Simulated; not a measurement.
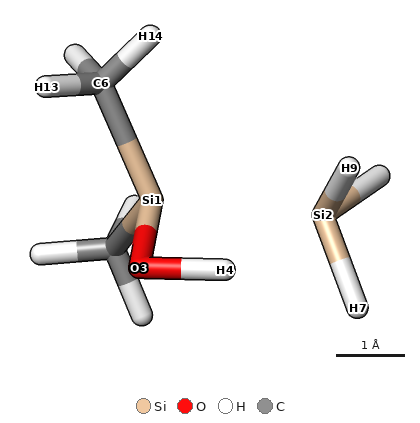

Fig. 1: The starting structure (stick view, seen at a tilt; atoms are numbered from 1 in the order of the input).

## Geometry relaxation of C2H10OSi2

C2H10OSi2, computed with RKS PBE/STO-3G.

The input holds or restrains some coordinates. It belongs to a series of runs on one base structure; here: pulled along the bonds that form and break, towards end A. Figures and captions count atoms from 1; the log counts them from 0 in places.

**Input**
```yaml
crystal:
  periodic: [false, false, false]
  atoms:
    - { symbol: Si, position_ang: [-0.3792, 0.197, -0.1711] }
    - { symbol: Si, position_ang: [1.661, -1.3727, -0.4748] }
    - { symbol: O, position_ang: [-0.7319, -0.2337, -1.7139] }
    - { symbol: H, position_ang: [0.3192, -0.937, -1.7179] }
    - { symbol: C, position_ang: [0.0121, 2.0414, 0.0761] }
    - { symbol: C, position_ang: [-1.6748, -0.3537, 1.1109] }
    - { symbol: H, position_ang: [2.474, -1.1538, -1.6878] }
    - { symbol: H, position_ang: [2.6133, -1.2516, 0.6259] }
    - { symbol: H, position_ang: [1.288, -2.7935, -0.5145] }
    - { symbol: H, position_ang: [-0.8819, 2.648, -0.0532] }
    - { symbol: H, position_ang: [0.7435, 2.3836, -0.6502] }
    - { symbol: H, position_ang: [0.4058, 2.2464, 1.0661] }
    - { symbol: H, position_ang: [-2.6474, -0.4539, 0.6352] }
    - { symbol: H, position_ang: [-1.4251, -1.3203, 1.5394] }
    - { symbol: H, position_ang: [-1.7767, 0.3538, 1.9297] }
basis:
  gaussian: { orbitals: STO-3G }
hamiltonian:
  xc: pbe
relax:
  f_tol: 0.15
  max_steps: 25
  restrain:
    - { distance: [3, 1], at: 2.72, k: 30.0 }
    - { distance: [0, 1], at: 2.22, k: 30.0 }
    - { distance: [3, 2], at: 0.97, k: 30.0 }
```

Command:
```bash
dft run input.yaml --threads 1 --pin off --max-ram 2048MiB --backend cpu --events-out ev --progress --plain --runs-dir out
```

**Output**
```
The last accepted step is kept in [file] (removed where the run ends without a failure and the disk answers)
Engine: dft, x86_64-unknown-linux-gnu
Functional definition: PBE
  parameter kappa = 0.804
  parameter beta = 0.06672455060314922
  exchange = pbe_x(kappa = kappa, mu = beta*pi^2/3)
  correlation = pbe_c(beta = beta)
596 factors; integrals over basis functions are off by at most 1.6e-5 eV
mean field evaluation 1: about -19782.9037 eV, gradient 3.4e1 eV
mean field evaluation 2: about -19716.3481 eV, gradient 1.3e2 eV
mean field evaluation 4: about -19786.7483 eV, gradient 3.6e0 eV
mean field evaluation 8: about -19786.6809 eV, gradient 3.5e-1 eV
mean field evaluation 16: about -19786.6814 eV, gradient 2.4e-5 eV
mean field -19786.68141989 eV, -727.1471302866 hartree, gradient 2.4e-5 eV, S^2 0.000000; 0 other end points of the search recorded, 0 dependent functions left out
the calculation of the forces begins
reference -19786.68144781 eV, -727.1471313125 hartree; 29, 29 occupied and 14, 14 virtual orbitals, 596 factors
relax step   1: F+E_penalty+E_count = -19786.68141989 eV  Δ(F+E_penalty+E_count) = +0.000e0 eV  max|allowed force component| = 5.443e0 eV/Å  E_restraint = 13.95499506 eV  max|allowed force component, restraints' pulls added| = 3.077e1 eV/Å  Δτ_max = 0.0000 Å  (26 SCF iters, accepted)
  distance H 3 - Si 1 = 1.8803 Å
  distance Si 0 - Si 1 = 2.5920 Å
  distance H 3 - O 2 = 1.2647 Å
these checks for a lower state are left out or cut short: starts, cluster_reference, orbital_swaps, neighbouring_geometries, increment
596 factors; integrals over basis functions are off by at most 1.8e-5 eV
mean field -19788.14111798 eV, -727.2007732018 hartree, gradient 8.6e-6 eV, S^2 0.000000; 0 other end points of the search recorded, 0 dependent functions left out
the calculation of the forces begins
reference -19788.14114614 eV, -727.2007742369 hartree; 29, 29 occupied and 14, 14 virtual orbitals, 596 factors
relax step   2: F+E_penalty+E_count = -19788.14111798 eV  Δ(F+E_penalty+E_count) = -1.460e0 eV  max|allowed force component| = 2.544e0 eV/Å  E_restraint = 6.09280630 eV  max|allowed force component, restraints' pulls added| = 1.718e1 eV/Å  Δτ_max = 0.1947 Å  (26 SCF iters, accepted)
  distance H 3 - Si 1 = 2.1598 Å
  distance Si 0 - Si 1 = 2.5009 Å
  distance H 3 - O 2 = 1.0861 Å
these checks for a lower state are left out or cut short: starts, cluster_reference, orbital_swaps, neighbouring_geometries, increment
596 factors; integrals over basis functions are off by at most 2.4e-5 eV
mean field -19788.56862390 eV, -727.2164837548 hartree, gradient 1.7e-5 eV, S^2 0.000000; 0 other end points of the search recorded, 0 dependent functions left out
the calculation of the forces begins
reference -19788.56865226 eV, -727.2164847970 hartree; 29, 29 occupied and 14, 14 virtual orbitals, 596 factors
relax step   3: F+E_penalty+E_count = -19788.56862390 eV  Δ(F+E_penalty+E_count) = -4.275e-1 eV  max|allowed force component| = 3.100e0 eV/Å  E_restraint = 1.88211206 eV  max|allowed force component, restraints' pulls added| = 7.732e0 eV/Å  Δτ_max = 0.1948 Å  (25 SCF iters, accepted)
  distance H 3 - Si 1 = 2.4105 Å
  distance Si 0 - Si 1 = 2.3916 Å
  distance H 3 - O 2 = 0.9861 Å
these checks for a lower state are left out or cut short: starts, cluster_reference, orbital_swaps, neighbouring_geometries, increment
596 factors; integrals over basis functions are off by at most 3.1e-5 eV
mean field evaluation 32: about -19788.9696 eV, gradient 5.2e0 eV
mean field -19789.01354427 eV, -727.2328342766 hartree, gradient 1.2e-5 eV, S^2 0.000000; 0 other end points of the search recorded, 0 dependent functions left out
the calculation of the forces begins
reference -19789.01357269 eV, -727.2328353213 hartree; 29, 29 occupied and 14, 14 virtual orbitals, 596 factors
relax step   4: F+E_penalty+E_count = -19789.01354427 eV  Δ(F+E_penalty+E_count) = -4.449e-1 eV  max|allowed force component| = 1.940e0 eV/Å  E_restraint = 0.29264074 eV  max|allowed force component, restraints' pulls added| = 2.839e0 eV/Å  Δτ_max = 0.1949 Å  (25 SCF iters, accepted)
  distance H 3 - Si 1 = 2.6168 Å
  distance Si 0 - Si 1 = 2.3002 Å
  distance H 3 - O 2 = 1.0193 Å
these checks for a lower state are left out or cut short: starts, cluster_reference, orbital_swaps, neighbouring_geometries, increment
596 factors; integrals over basis functions are off by at most 4.1e-5 eV
mean field -19789.37486150 eV, -727.2461124401 hartree, gradient 1.1e-5 eV, S^2 0.000000; 0 other end points of the search recorded, 0 dependent functions left out
the calculation of the forces begins
reference -19789.37488977 eV, -727.2461134789 hartree; 29, 29 occupied and 14, 14 virtual orbitals, 596 factors
relax step   5: F+E_penalty+E_count = -19789.37486150 eV  Δ(F+E_penalty+E_count) = -3.613e-1 eV  max|allowed force component| = 9.299e-1 eV/Å  E_restraint = 0.04156136 eV  max|allowed force component, restraints' pulls added| = 4.350e-1 eV/Å  Δτ_max = 0.1948 Å  (25 SCF iters, accepted)
  distance H 3 - Si 1 = 2.7224 Å
  distance Si 0 - Si 1 = 2.2473 Å
  distance H 3 - O 2 = 1.0149 Å
these checks for a lower state are left out or cut short: starts, cluster_reference, orbital_swaps, neighbouring_geometries, increment
596 factors; integrals over basis functions are off by at most 3.8e-5 eV
mean field -19789.41109260 eV, -727.2474439083 hartree, gradient 1.3e-5 eV, S^2 0.000000; 0 other end points of the search recorded, 0 dependent functions left out
the calculation of the forces begins
reference -19789.41112054 eV, -727.2474449354 hartree; 29, 29 occupied and 14, 14 virtual orbitals, 596 factors
relax step   6: F+E_penalty+E_count = -19789.41109260 eV  Δ(F+E_penalty+E_count) = -3.623e-2 eV  max|allowed force component| = 8.771e-1 eV/Å  E_restraint = 0.03259781 eV  max|allowed force component, restraints' pulls added| = 3.958e-1 eV/Å  Δτ_max = 0.1042 Å  (25 SCF iters, accepted)
  distance H 3 - Si 1 = 2.7297 Å
  distance Si 0 - Si 1 = 2.2408 Å
  distance H 3 - O 2 = 1.0106 Å
these checks for a lower state are left out or cut short: starts, cluster_reference, orbital_swaps, neighbouring_geometries, increment
596 factors; integrals over basis functions are off by at most 3.5e-5 eV
mean field -19789.44470495 eV, -727.2486791394 hartree, gradient 1.5e-5 eV, S^2 0.000000; 0 other end points of the search recorded, 0 dependent functions left out
the calculation of the forces begins
reference -19789.44473290 eV, -727.2486801665 hartree; 29, 29 occupied and 14, 14 virtual orbitals, 596 factors
relax step   7: F+E_penalty+E_count = -19789.44470495 eV  Δ(F+E_penalty+E_count) = -3.361e-2 eV  max|allowed force component| = 8.849e-1 eV/Å  E_restraint = 0.02963793 eV  max|allowed force component, restraints' pulls added| = 1.439e-1 eV/Å  Δτ_max = 0.1125 Å  (24 SCF iters, accepted)
  distance H 3 - Si 1 = 2.7348 Å
  distance Si 0 - Si 1 = 2.2347 Å
  distance H 3 - O 2 = 1.0092 Å
596 factors; integrals over basis functions are off by at most 3.5e-5 eV
mean field evaluation 64: about -19789.3435 eV, gradient 7.9e0 eV
```

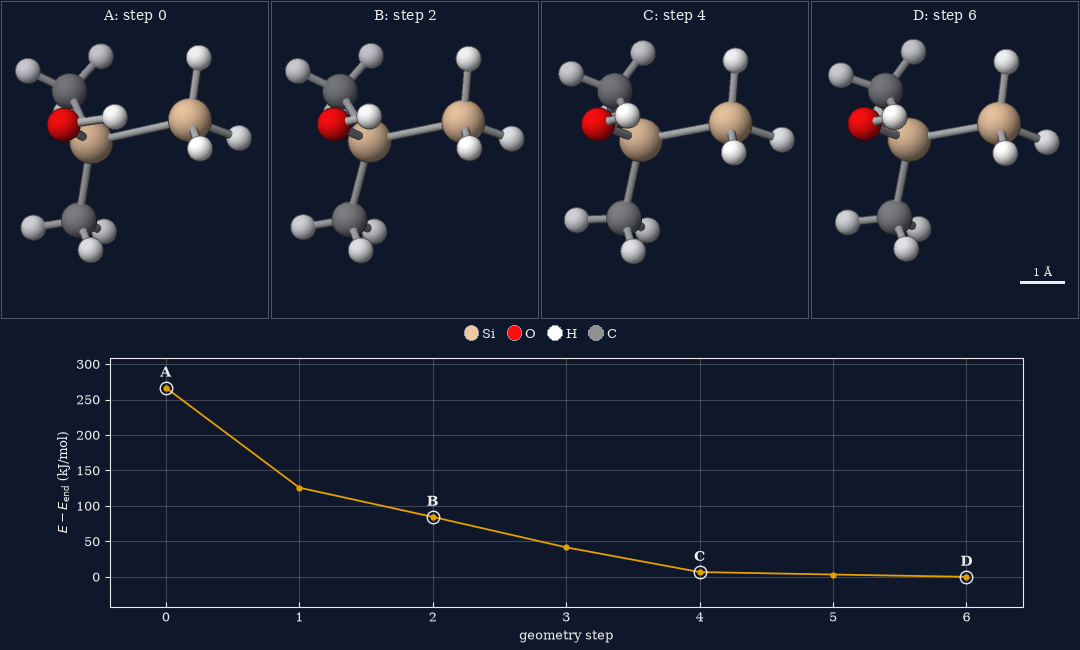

Fig. 2: Frames of the restrained relaxation (ball-and-stick view, seen at a tilt) above the curves, on which the letters mark them (the first geometry is step 0 here and step 1 in the log).

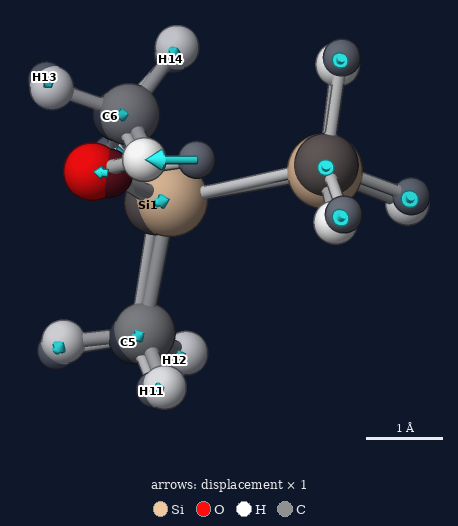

Fig. 3: Start (faint) and end (solid) with the displacements as teal arrows, at true length (ball-and-stick view, seen at a tilt). The two geometries are laid on each other by the best rigid fit. Over 6 geometry steps the energy falls by 266.6 kJ/mol. Largest force component: 5.4 eV/Å at the start, 0.88 eV/Å at the end. H4 moves most after the best rigid fit: 0.75 Å. By element the largest moves are H 0.75 Å, Si 0.28 Å, O 0.21 Å, C 0.18 Å. Distances before and after: Si1–Si2 2.592 → 2.235 Å, O3–H4 1.265 → 1.009 Å, Si1–O3 1.640 → 1.741 Å, Si2–H7 1.477 → 1.457 Å. Among the angles that change: Si2–Si1–O3 84.3° → 104.2°, Si1–O3–H4 88.3° → 100.1°, O3–Si1–C6 114.3° → 106.5°. (Atoms are counted from 1 in the order of the input.)

```
mean field -19789.44470495 eV, -727.2486791394 hartree, gradient 1.5e-5 eV, S^2 0.000000; 1 other end points of the search recorded, 0 dependent functions left out
the calculation of the forces begins
reference -19789.44473290 eV, -727.2486801665 hartree; 29, 29 occupied and 14, 14 virtual orbitals, 596 factors
Total energy: -19789.44473290 eV, -727.2486801665 hartree
Atom 0 at    -0.213926     0.056060    -0.200141 Å, force    -0.504659     0.311734     0.005436 eV/Å
Atom 1 at     1.611580    -1.232408    -0.236964 Å, force     0.672071    -0.346695     0.302415 eV/Å
Atom 2 at    -0.928895    -0.172267    -1.771286 Å, force    -0.884917     0.646712     0.454487 eV/Å
Atom 3 at    -0.216079    -0.736180    -2.209969 Å, force     0.634935    -0.608059    -0.792160 eV/Å
Atom 4 at     0.120052     1.907448     0.029172 Å, force    -0.023270     0.004891    -0.037065 eV/Å
Atom 5 at    -1.533540    -0.438744     1.069662 Å, force    -0.010362     0.004708     0.042481 eV/Å
Atom 6 at     2.352679    -0.954807    -1.460408 Å, force     0.024799     0.008361     0.021009 eV/Å
Atom 7 at     2.532336    -1.079205     0.884999 Å, force    -0.055273    -0.000365    -0.055710 eV/Å
Atom 8 at     1.217071    -2.633409    -0.302100 Å, force     0.021977     0.013331     0.027280 eV/Å
Atom 9 at    -0.817137     2.472339    -0.127811 Å, force     0.089518    -0.003611     0.029940 eV/Å
Atom 10 at     0.862741     2.285927    -0.694071 Å, force    -0.015200    -0.003215     0.026725 eV/Å
Atom 11 at     0.486396     2.138845     1.043707 Å, force    -0.001694    -0.017893     0.000356 eV/Å
Atom 12 at    -2.525297    -0.406393     0.581810 Å, force     0.041126    -0.012020     0.088396 eV/Å
Atom 13 at    -1.387952    -1.460294     1.462706 Å, force    -0.014600     0.050165    -0.047707 eV/Å
Atom 14 at    -1.560128     0.253089     1.930594 Å, force     0.025549    -0.048044    -0.065882 eV/Å
Dipole moment:     0.191248    -0.064203     0.090312 e Å
```

**Trajectory as extended XYZ (Å, eV, eV/Å), 7 frames, from step=1 to step=7**
```
15
Properties=species:S:1:pos:R:3:forces:R:3 step=1 energy=-19786.68142
Si   -0.3792    0.1970   -0.1711    3.6111  -0.8832   3.7522
Si    1.6610   -1.3727   -0.4748   -0.5557   1.2252   2.0423
O    -0.7319   -0.2337   -1.7139    2.6240  -3.6872  -4.4272
H     0.3192   -0.9370   -1.7179   -5.4426   3.0489  -1.4973
C     0.0121    2.0414    0.0761   -0.2032  -0.7106  -0.1677
C    -1.6748   -0.3537    1.1109    0.5079   0.3208  -0.4346
H     2.4740   -1.1538   -1.6878   -0.3642   0.1991   0.2007
H     2.6133   -1.2516    0.6259    0.2573  -0.1856   0.0042
H     1.2880   -2.7935   -0.5145   -0.1184   0.3004   0.0182
H    -0.8819    2.6480   -0.0532   -0.5783   0.3165  -0.0675
H     0.7435    2.3836   -0.6502    0.4592   0.1920  -0.4469
H     0.4058    2.2464    1.0661    0.2431   0.0600   0.6828
H    -2.6474   -0.4539    0.6352   -0.6065  -0.0537  -0.3225
H    -1.4251   -1.3203    1.5394    0.1635  -0.5943   0.2247
H    -1.7767    0.3538    1.9297    0.0029   0.4517   0.4387
15
Properties=species:S:1:pos:R:3:forces:R:3 step=2 energy=-19788.14112
Si   -0.2974    0.1433   -0.1625    1.9500  -0.2537   2.5435
Si    1.6938   -1.3550   -0.3744   -1.8092   0.4817  -1.4868
O    -0.7129   -0.2559   -1.7354    0.8726  -1.6163  -2.4040
H     0.1709   -0.8799   -1.8305   -2.4951   1.1974  -1.1756
C     0.0120    2.0318    0.0751    0.0849  -0.8275  -0.2441
C    -1.6669   -0.3518    1.1058    0.6976  -0.0409  -0.5062
H     2.4653   -1.1527   -1.6756   -0.8456   0.2267   1.1672
H     2.6286   -1.2521    0.6412    1.4985  -0.0241   1.5502
H     1.2885   -2.7858   -0.5121    0.0107   0.7964   0.3518
H    -0.8855    2.6475   -0.0537   -0.4082  -0.0877  -0.0692
H     0.7460    2.3847   -0.6526    0.3330   0.1747  -0.2767
H     0.4072    2.2464    1.0698    0.1774   0.0084   0.4494
H    -2.6494   -0.4536    0.6325   -0.2242   0.0334  -0.3250
H    -1.4246   -1.3237    1.5409    0.0261  -0.4218   0.2341
H    -1.7757    0.3567    1.9314    0.1316   0.3533   0.1913
15
Properties=species:S:1:pos:R:3:forces:R:3 step=3 energy=-19788.56862
Si   -0.2117    0.0890   -0.1483   -0.1226   0.5170   0.9589
Si    1.7049   -1.3336   -0.2973   -1.7140  -0.3202  -3.0999
O    -0.7226   -0.2557   -1.7526   -2.0840   1.3841   0.0943
H     0.0385   -0.8441   -1.9688    1.3813  -1.4581  -1.3991
C     0.0174    2.0164    0.0721    0.3642  -0.7901  -0.1180
C    -1.6522   -0.3553    1.0982    0.7817  -0.2093  -0.3393
H     2.4447   -1.1465   -1.6446   -0.9387   0.2998   1.5910
H     2.6615   -1.2517    0.6779    1.7689   0.0437   1.9356
H     1.2891   -2.7659   -0.5007    0.0582   0.9938   0.6031
H    -0.8886    2.6372   -0.0548   -0.2061  -0.5039  -0.0794
H     0.7507    2.3873   -0.6553    0.2293   0.1260  -0.1449
H     0.4096    2.2450    1.0733    0.1167  -0.0322   0.1959
H    -2.6456   -0.4517    0.6263    0.1732   0.0882  -0.3536
H    -1.4259   -1.3301    1.5457   -0.0752  -0.3148   0.2423
H    -1.7698    0.3598    1.9290    0.2671   0.1763  -0.0870
15
Properties=species:S:1:pos:R:3:forces:R:3 step=4 energy=-19789.01354
Si   -0.1575    0.0513   -0.1477   -1.3653   1.0870   0.2559
Si    1.6943   -1.3088   -0.2555   -0.2349  -0.6867  -1.9400
O    -0.7827   -0.2178   -1.7545   -0.5849   0.4562   0.2553
H    -0.0655   -0.8350   -2.1334    0.2831  -0.3588  -0.4916
C     0.0396    1.9877    0.0696    0.2954  -0.5043  -0.0377
C    -1.6196   -0.3697    1.0901    0.5352  -0.1713  -0.1703
H     2.4055   -1.1203   -1.5764   -0.5989   0.3672   1.0399
H     2.7027   -1.2511    0.7320    0.7145   0.0487   0.9727
H     1.2844   -2.7243   -0.4624   -0.0504   0.6564   0.5647
H    -0.8883    2.5898   -0.0587    0.0221  -0.6956  -0.0718
H     0.7620    2.3900   -0.6585    0.1547   0.0182  -0.0428
H     0.4174    2.2383    1.0764    0.1020  -0.1091   0.0339
H    -2.6166   -0.4457    0.6063    0.4274   0.0697  -0.3018
H    -1.4302   -1.3462    1.5590   -0.0547  -0.1992   0.1625
H    -1.7456    0.3619    1.9135    0.3547   0.0213  -0.2290
15
Properties=species:S:1:pos:R:3:forces:R:3 step=5 energy=-19789.37486
Si   -0.1843    0.0536   -0.1861   -0.3372   0.3247   0.2371
Si    1.6388   -1.2594   -0.2378    0.4297  -0.4826  -0.1774
O    -0.8446   -0.1977   -1.7809   -0.9299   0.6966   0.3518
H    -0.1597   -0.7980   -2.2287    0.5497  -0.4325  -0.3333
C     0.1086    1.9367    0.0564   -0.4350  -0.2306  -0.0492
C    -1.5516   -0.4232    1.0808    0.0440   0.3304  -0.2752
H     2.3242   -0.9605   -1.5002   -0.0798  -0.0883   0.1977
H     2.6459   -1.2053    0.8035    0.0173   0.1268   0.2153
H     1.1915   -2.6537   -0.3271    0.0980   0.2294   0.0064
H    -0.8712    2.4474   -0.0770    0.3275  -0.0625   0.0184
H     0.8154    2.3763   -0.6698   -0.0225  -0.1263   0.0161
H     0.4651    2.1843    1.0737    0.0088  -0.1340  -0.0826
H    -2.5235   -0.4480    0.5458    0.1546  -0.0479   0.1333
H    -1.4162   -1.4017    1.5758    0.1088   0.0635  -0.1416
H    -1.6384    0.3491    1.8714    0.0659  -0.1667  -0.1168
15
Properties=species:S:1:pos:R:3:forces:R:3 step=6 energy=-19789.41109
Si   -0.1844    0.0535   -0.1805   -0.5315   0.5239   0.4118
Si    1.6398   -1.2467   -0.2377    0.5637  -0.4513   0.0840
O    -0.9231   -0.1608   -1.7314   -0.7123   0.5116   0.1429
H    -0.2298   -0.7548   -2.1648    0.4977  -0.6046  -0.8771
C     0.1208    1.9215    0.0363   -0.1925  -0.1077  -0.0038
C    -1.5425   -0.4358    1.0622    0.0450   0.1184   0.0893
H     2.3599   -0.9544   -1.4746   -0.0448  -0.0462   0.0647
H     2.6075   -1.1521    0.8440   -0.0510   0.0929   0.0947
H     1.2148   -2.6433   -0.3109    0.0624   0.1173  -0.0167
H    -0.8441    2.4454   -0.1168    0.1987  -0.0114   0.0444
H     0.8395    2.3279   -0.6963   -0.0097  -0.0709   0.0170
H     0.4832    2.1776    1.0466    0.0046  -0.0425   0.0003
H    -2.5137   -0.4161    0.5302    0.0957  -0.0075   0.1072
H    -1.4215   -1.4456    1.4939    0.0595   0.0716  -0.0907
H    -1.6067    0.2837    1.8997    0.0146  -0.0934  -0.0679
15
Properties=species:S:1:pos:R:3:forces:R:3 step=7 energy=-19789.44471
Si   -0.2139    0.0561   -0.2001   -0.5047   0.3117   0.0054
Si    1.6116   -1.2324   -0.2370    0.6721  -0.3467   0.3024
O    -0.9289   -0.1723   -1.7713   -0.8849   0.6467   0.4545
H    -0.2161   -0.7362   -2.2100    0.6349  -0.6081  -0.7922
C     0.1201    1.9074    0.0292   -0.0233   0.0049  -0.0371
C    -1.5335   -0.4387    1.0697   -0.0104   0.0047   0.0425
H     2.3527   -0.9548   -1.4604    0.0248   0.0084   0.0210
H     2.5323   -1.0792    0.8850   -0.0553  -0.0004  -0.0557
H     1.2171   -2.6334   -0.3021    0.0220   0.0133   0.0273
H    -0.8171    2.4723   -0.1278    0.0895  -0.0036   0.0299
H     0.8627    2.2859   -0.6941   -0.0152  -0.0032   0.0267
H     0.4864    2.1388    1.0437   -0.0017  -0.0179   0.0004
H    -2.5253   -0.4064    0.5818    0.0411  -0.0120   0.0884
H    -1.3880   -1.4603    1.4627   -0.0146   0.0502  -0.0477
H    -1.5601    0.2531    1.9306    0.0255  -0.0480  -0.0659
```

**Summary**

- outcome: converged under the restraints of the input
- total energy: −19789.4447 eV
- mean-field energy: −19789.4447 eV
- largest force (length of the vector) at the end, held atoms and coordinates included: 1.187 eV/Å
- hardware: 1 thread of Intel Xeon (Sapphire Rapids), 192 GiB of memory available, shared host
- wall time: 30 s
- peak memory: 0.15 GiB
